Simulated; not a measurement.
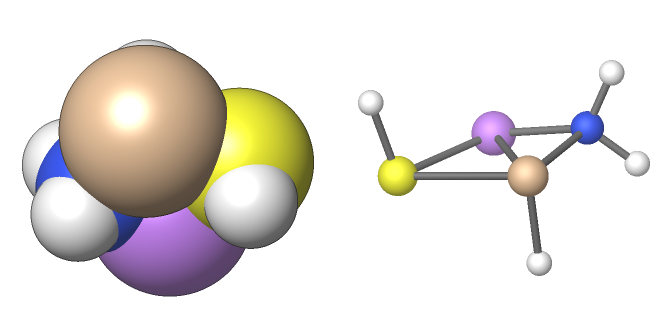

The same structure drawn twice, from different directions. Colours: lithium purple, silicon light orange, nitrogen blue, sulfur yellow, hydrogen white.

The computed structure is the end point of a PBE-D4/def2-SVP optimisation. No frequency run is at hand to confirm it as a minimum.

Describe the molecule.

Formula H₄LiNSSi. This geometry has C1 symmetry. Coordination, clear cases only: 1 S trigonal pyramidal.

Time and hardware: a run of the calculation behind this (8 atoms in its input) took 23 s of wall time on 2 threads of Intel Xeon Platinum 8259CL. The host was shared, and the program was a development build.
